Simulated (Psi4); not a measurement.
# Excited-state calculation of CH3AlF2

The run: excited-state calculation of CH3AlF2. Method and program: TDA (PBE0)/aug-cc-pVDZ, RKS (Psi4 1.11).

The geometry comes from this level: PBE0-D4/def2-TZVP.

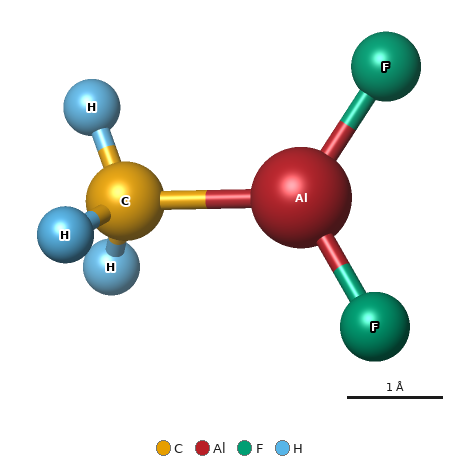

*The structure (ball-and-stick view, seen at a tilt). Sticks mark near contacts.*

Bond lengths as drawn: Al–C 1.93 Å, Al–F 1.64 Å and C–H 1.09 Å.

Input (run.py):
```python
import psi4

psi4.set_memory('1600 MB')
psi4.set_num_threads(1)
psi4.set_output_file('run.log', False)

geom = psi4.geometry("""
0 1
C     -0.253600     0.825900    -0.238700
Al     0.293100    -0.956200     0.245500
F      1.513200    -1.219500     1.315500
F     -0.423400    -2.297600    -0.378600
H     -1.075800     0.816000    -0.956100
H     -0.573400     1.384500     0.645100
H      0.581100     1.378900    -0.678200
symmetry c1
""")

options = {'basis': 'aug-cc-pVDZ', 'reference': 'rks', 'puream': True, 'scf_type': 'pk', 'dft_radial_points': 99, 'dft_spherical_points': 590, 'save_jk': True}
psi4.set_options(options)

from psi4.driver.procrouting.response.scf_response import tdscf_excitations
result, w = psi4.energy('PBE0', molecule=geom, return_wfn=True)
states = tdscf_excitations(w, states=4, tda=True)
for k, s in enumerate(states, 1):
    print(f"root {k}: {s['EXCITATION ENERGY'] * 27.211386:.4f} eV  f = {s['OSCILLATOR STRENGTH (LEN)']:.4f}  {s['SYMMETRY']}")
print('E =', round(result, 9))
```

Machine: 1 thread of Intel Xeon (Granite Rapids), 12 GiB of memory available, shared host.

Command:
```bash
python run.py
```

What the program printed:
```
h
    h
    h

    -----------------------------------------------------------------------

    Memory:     1.5 GiB
    Threads:    1
                ecpint, einsums, f̶o̶r̶t̶e̶, gauxc, gcp, g̶d̶m̶a̶, geometric, g̶p̶u̶_̶d̶f̶c̶c̶,
                i̶n̶t̶e̶g̶r̶a̶t̶o̶r̶x̶x̶, i̶p̶i̶, libefp, m̶d̶i̶, m̶p̶2̶d̶, m̶r̶c̶c̶, ooo,
                o̶p̶e̶n̶f̶e̶r̶m̶i̶o̶n̶p̶s̶i̶4̶, pcmsolver, p̶s̶i̶4̶f̶o̶c̶k̶c̶i̶, p̶s̶i̶x̶a̶s̶,
                p̶y̶e̶i̶n̶s̶u̶m̶s̶, r̶e̶s̶p̶, s̶i̶m̶i̶n̶t̶, s̶n̶s̶m̶p̶2̶,
                v̶2̶r̶d̶m̶_̶c̶a̶s̶s̶c̶f̶

   => Loading Basis Set <=

    Name: AUG-CC-PVDZ
    Role: ORBITAL
    Keyword: BASIS

         ---------------------------------------------------------
                                   SCF
                              RKS Reference
                        1 Threads,   1525 MiB Core
         ---------------------------------------------------------

  ==> Geometry <==

    Molecular point group: c1
    Full point group: C1

    Geometry (in Angstrom), charge = 0, multiplicity = 1:

       Center              X                  Y                   Z               Mass
    ------------   -----------------  -----------------  -----------------  -----------------
         C           -0.559756670031     1.814637781628    -0.495722041782    12.000000000000
         AL          -0.013056670031     0.032537781628    -0.011522041782    26.981538530000
         F            1.207043329969    -0.230762218372     1.058477958218    18.998403162730
         F           -0.729556670031    -1.308862218372    -0.635622041782    18.998403162730
         H           -1.381956670031     1.804737781628    -1.213122041782     1.007825032230
         H           -0.879556670031     2.373237781628     0.388077958218     1.007825032230
         H            0.274943329969     2.367637781628    -0.935222041782     1.007825032230

  Running in c1 symmetry.

  Rotational constants: A =      0.21877  B =      0.18530  C =      0.10222 [cm^-1]
  Rotational constants: A =   6558.43993  B =   5555.24788  C =   3064.33476 [MHz]
  Nuclear repulsion =  156.129290440206518

  Charge       = 0
  Multiplicity = 1
  Electrons    = 40
  Nalpha       = 20
  Nbeta        = 20

  ==> Algorithm <==

  SCF Algorithm Type is PK.
  DIIS enabled.
  MOM disabled.
  Fractional occupation disabled.
  Guess Type is SAD.
  Energy threshold   = 1.00e-06
  Density threshold  = 1.00e-06
  Integral threshold = 1.00e-12

  ==> Primary Basis <==

  Basis Set: AUG-CC-PVDZ
    Blend: AUG-CC-PVDZ
    Number of shells: 53
    Number of basis functions: 123
    Number of Cartesian functions: 131
    Spherical Harmonics?: true
    Max angular momentum: 2

  ==> DFT Potential <==

   => LibXC <=

    Version 7.1.2

   => Composite Functional: PBE0 <=

    PBE0 Hyb-GGA Exchange-Correlation Functional

    Deriv               =              1
    GGA                 =           TRUE
    Meta                =          FALSE

    Exchange Hybrid     =           TRUE
    MP2 Hybrid          =          FALSE

   => Exchange Functionals <=

    0.7500   Perdew, Burke & Ernzerhof

   => Exact (HF) Exchange <=

    0.2500               HF

   => Correlation Functionals <=

    1.0000   Perdew, Burke & Ernzerhof

   => LibXC Density Thresholds  <==

    XC_HYB_GGA_XC_PBEH:  1.00E-15

   => Molecular Quadrature <=

    Radial Scheme          =       TREUTLER
    Pruning Scheme         =           NONE
    Nuclear Scheme         =       TREUTLER

    Blocking Scheme        =         OCTREE
    BS radius alpha        =              1
    Pruning alpha          =              1
    Radial Points          =             99
    Spherical Points       =            590
    Total Points           =         393981
    Total Blocks           =           2848
    Max Points             =            256
    Max Functions          =            123
    Weights Tolerance      =       1.00E-15

  ==> Integral Setup <==

  Using in-core PK algorithm.
   Calculation information:
      Number of atoms:                   7
      Number of AO shells:              53
      Number of primitives:            149
      Number of atomic orbitals:       131
      Number of basis functions:       123

      Integral cutoff                 1.00e-12
      Number of threads:                 1

  Performing in-core PK
  Using 58163502 doubles for integral storage.
  We computed 1006798 shell quartets total.
  Whereas there are 1024596 unique shell quartets.

  ==> DiskJK: Disk-Based J/K Matrices <==

    J tasked:                  Yes
    K tasked:                  Yes
    wK tasked:                  No
    Memory [MiB]:             1029
    Schwarz Cutoff:          1E-12

  Cached 9.1% of DFT collocation blocks in 0.109 [GiB].

  Minimum eigenvalue in the overlap matrix is 6.1622953993E-04.
  Reciprocal condition number of the overlap matrix is 6.5768475007E-05.
    Using symmetric orthogonalization.

  ==> Pre-Iterations <==

  SCF Guess: Superposition of Atomic Densities via on-the-fly atomic UHF (no occupation information).

   -------------------------
    Irrep   Nso     Nmo
   -------------------------
     A        123     123
   -------------------------
    Total     123     123
   -------------------------

  ==> Iterations <==

                        Total Energy        Delta E     RMS |[F,P]|

   @RKS iter SAD:  -480.87210956149426   -4.80872e+02   0.00000e+00
   @RKS iter   1:  -481.45033059128616   -5.78221e-01   7.85740e-03 ADIIS/DIIS
   @RKS iter   2:  -481.19558474583596    2.54746e-01   1.00119e-02 ADIIS/DIIS
   @RKS iter   3:  -481.85213138085373   -6.56547e-01   1.04737e-03 ADIIS/DIIS
   @RKS iter   4:  -481.85666348659396   -4.53211e-03   4.88372e-04 ADIIS/DIIS
   @RKS iter   5:  -481.85833672654348   -1.67324e-03   3.26517e-05 DIIS
   @RKS iter   6:  -481.85834426772658   -7.54118e-06   6.30268e-06 DIIS
   @RKS iter   7:  -481.85834456313358   -2.95407e-07   1.08216e-06 DIIS
   @RKS iter   8:  -481.85834457189685   -8.76327e-09   1.70382e-07 DIIS
  Energy and wave function converged.

  ==> Post-Iterations <==

   Electrons on quadrature grid:
      Ntotal   =   40.0000046534 ; deviation = 4.653e-06

    Orbital Energies [Eh]
    ---------------------

    Doubly Occupied:

       1A    -56.213786     2A    -24.761289     3A    -24.760974
       4A    -10.232974     5A     -4.227229     6A     -2.761167
       7A     -2.756382     8A     -2.753741     9A     -1.190613
      10A     -1.181967    11A     -0.725823    12A     -0.500316
      13A     -0.463786    14A     -0.440738    15A     -0.439112
      16A     -0.431398    17A     -0.425621    18A     -0.422164
      19A     -0.410166    20A     -0.345309

    Virtual:

      21A     -0.033366    22A     -0.014944    23A      0.012958
      24A      0.019020    25A      0.028317    26A      0.042202
      27A      0.048389    28A      0.051084    29A      0.065510
      30A      0.081216    31A      0.087590    32A      0.088185
      33A      0.096985    34A      0.128829    35A      0.133138
      36A      0.140424    37A      0.145390    38A      0.151741
      39A      0.160699    40A      0.192547    41A      0.196465
      42A      0.216831    43A      0.251845    44A      0.265999
      45A      0.269352    46A      0.283462    47A      0.284198
      48A      0.311500    49A      0.311733    50A      0.316545
      51A      0.324094    52A      0.327966    53A      0.340047
      54A      0.360545    55A      0.362202    56A      0.402142
      57A      0.410624    58A      0.414938    59A      0.428491
      60A      0.458964    61A      0.460583    62A      0.462979
      63A      0.529440    64A      0.530969    65A      0.537082
      66A      0.565566    67A      0.589963    68A      0.599637
      69A      0.610914    70A      0.650166    71A      0.698727
      72A      0.702838    73A      0.767748    74A      0.842503
      75A      0.846782    76A      0.880331    77A      0.901765
      78A      1.115563    79A      1.128186    80A      1.145596
      81A      1.152237    82A      1.219548    83A      1.226453
      84A      1.241969    85A      1.293371    86A      1.362471
      87A      1.378025    88A      1.378845    89A      1.382384
      90A      1.468933    91A      1.485437    92A      1.525611
      93A      1.559357    94A      1.560572    95A      1.625286
      96A      1.628544    97A      1.715461    98A      1.786381
      99A      1.833096   100A      1.849870   101A      1.867708
     102A      1.936269   103A      1.946461   104A      1.988462
     105A      2.031391   106A      2.135336   107A      2.241939
     108A      2.278961   109A      2.506414   110A      2.608402
     111A      2.611635   112A      2.689485   113A      2.793581
     114A      4.455612   115A      4.484079   116A      4.511571
     117A      4.526110   118A      4.610482   119A      4.613902
     120A      4.617913   121A      4.626757   122A      4.648133
     123A      4.776999

    Final Occupation by Irrep:
              A
    DOCC [    20 ]
    NA   [    20 ]
    NB   [    20 ]

  @RKS Final Energy:  -481.85834457189685

   => Energetics <=

    Nuclear Repulsion Energy =            156.1292904402065176
    One-Electron Energy =                -980.3764197856060036
    Two-Electron Energy =                 377.1356353048910250
    DFT Exchange-Correlation Energy =     -34.7468505313884037
    Empirical Dispersion Energy =           0.0000000000000000
    VV10 Nonlocal Energy =                  0.0000000000000000
    Total Energy =                       -481.8583445718968505

Computation Completed

Properties will be evaluated at   0.000000,   0.000000,   0.000000 [a0]

Properties computed using the SCF density matrix

 Multipole Moments:

 ------------------------------------------------------------------------------------
     Multipole            Electronic (a.u.)      Nuclear  (a.u.)        Total (a.u.)
 ------------------------------------------------------------------------------------

 L = 1.  Multiply by 2.5417464519 to convert [e a0] to [Debye]
 Dipole X            :          2.0313787           -2.3006788           -0.2693001
 Dipole Y            :         -6.6902662            7.5585478            0.8682816
 Dipole Z            :          1.7998241           -2.0384129           -0.2385888
 Magnitude           :                                                    0.9398724

 ------------------------------------------------------------------------------------

	total time  =         16 seconds =       0.27 minutes

******************************************************************************************
**********                               WARNING                                **********
**********       The names of excited state variables changed between 1.5       **********
**********     and 1.6. For a quick solution, remove the symmetry specifier     **********
**********   from the variable name. For full details, see 'Notes on Psivars'   **********
**********                        in the documentation.                         **********
******************************************************************************************

         ---------------------------------------------------------
                         TDSCF excitation energies
         ---------------------------------------------------------

  ==> Options <==

     Residual threshold  : 1.0000e-04
     Initial guess       : denominators
     Reference           : RHF
     Solver type         : TDA (Davidson)

  ==> Requested Excitations <==

      4 singlet states with A symmetry

  ==> Seeking the lowest 4 singlet states with A symmetry

                         Generalized Davidson Solver

  ==> Options <==

    Max number of iterations        = 60
    Eigenvector tolerance           = 1.0000e-04
    Max number of expansion vectors = 800

  => Iterations <=
                           Max[D[value]]     Max[|R|]   # vectors
  DavidsonSolver iter   1:   3.32008e-01  6.64221e-02     16
  DavidsonSolver iter   2:   6.33487e-03  2.18063e-02     20
  DavidsonSolver iter   3:   4.26693e-04  4.33614e-03     24
  DavidsonSolver iter   4:   6.21946e-05  2.05975e-03     28
  DavidsonSolver iter   5:   5.61145e-06  5.42966e-04     32
  DavidsonSolver iter   6:   3.49265e-07  1.28395e-04     35
  DavidsonSolver iter   7:   2.09159e-08  7.18950e-05     37      Converged

******************************************************************************************
**********                               WARNING                                **********
**********  Length-gauge rotatory strengths are **NOT** gauge-origin invariant  **********
******************************************************************************************

                                    Excitation Energy         Total Energy        Oscillator Strength             Rotatory Strength
     #   Sym: GS->ES (Trans)        au              eV              au          au (length)    au (velocity)    au (length)    au (velocity)
    ---- -------------------- --------------- --------------- --------------- --------------- --------------- --------------- ---------------
     1        A->A (1 A)       0.27389         7.45295        -481.58445       0.2169          0.1860          0.0000          0.0000
     2        A->A (1 A)       0.28165         7.66397        -481.57670       0.0589          0.0052          0.0000          0.0000
     3        A->A (1 A)       0.32459         8.83263        -481.53375       0.0032          0.0015          0.0000          0.0000
     4        A->A (1 A)       0.32525         8.85042        -481.53310       0.0027          0.0018          0.0000          0.0000

Contributing excitations
Only contributions with abs(coeff) > 1.00e-01 will be printed:

Excited State    1 (1 A):   0.27389 au   166.36 nm f = 0.2169
  Sums of squares: Xssq =  1.000000e+00
     20a  ->  21a    -0.985603 (97.141%)

Excited State    2 (1 A):   0.28165 au   161.78 nm f = 0.0589
  Sums of squares: Xssq =  1.000000e+00
     20a  ->  22a     0.983766 (96.780%)

Excited State    3 (1 A):   0.32459 au   140.37 nm f = 0.0032
  Sums of squares: Xssq =  1.000000e+00
     19a  ->  21a    -0.537496 (28.890%)
     20a  ->  23a    -0.791247 (62.607%)
     20a  ->  24a    -0.138109 ( 1.907%)
     20a  ->  26a    -0.120987 ( 1.464%)

Excited State    4 (1 A):   0.32525 au   140.09 nm f = 0.0027
  Sums of squares: Xssq =  1.000000e+00
     19a  ->  21a    -0.770833 (59.418%)
     19a  ->  23a     0.103138 ( 1.064%)
     20a  ->  23a     0.555341 (30.840%)
     20a  ->  24a    -0.197471 ( 3.899%)

******************************************************************************************
**********                               WARNING                                **********
**********       The names of excited state variables changed between 1.5       **********
**********     and 1.6. For a quick solution, remove the symmetry specifier     **********
**********   from the variable name. For full details, see 'Notes on Psivars'   **********
**********                        in the documentation.                         **********
******************************************************************************************
```

Standard output:
```
root 1: 7.4530 eV  f = 0.2169  A
root 2: 7.6640 eV  f = 0.0589  A
root 3: 8.8326 eV  f = 0.0032  A
root 4: 8.8504 eV  f = 0.0027  A
E = -481.858344572
```

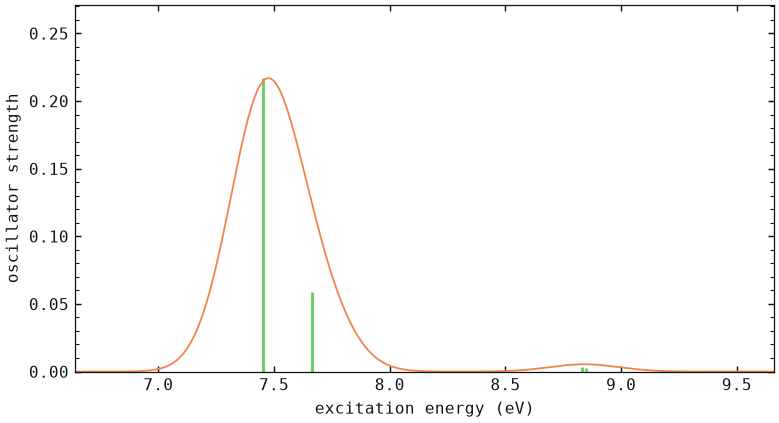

*Computed excitations as sticks (degenerate states added up, dark ones marked on the axis), with a Gaussian envelope of 0.35 eV full width at half maximum, scaled to the tallest.*

Of the 4 states the lowest lies at 7.45 eV (f = 0.217); the strongest line is at 7.45 eV, or 166 nm (f = 0.217).

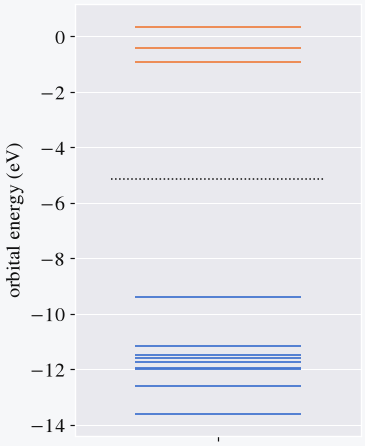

*Orbital energies near the frontier; the dotted line parts filled from empty levels, and levels within 0.02 eV of each other stand side by side.*

Highest filled −9.40 eV, lowest empty −0.91 eV, 8.49 eV apart.

Key numbers:

- outcome: converged
- total energy: −481.858345 hartree
- basis functions: 123
- HOMO: −9.40 eV
- LUMO: −0.91 eV
- dipole moment: 2.39 D
- lowest excitation: 7.45 eV
- wall time: 53 s
- peak memory: 0.87 GiB
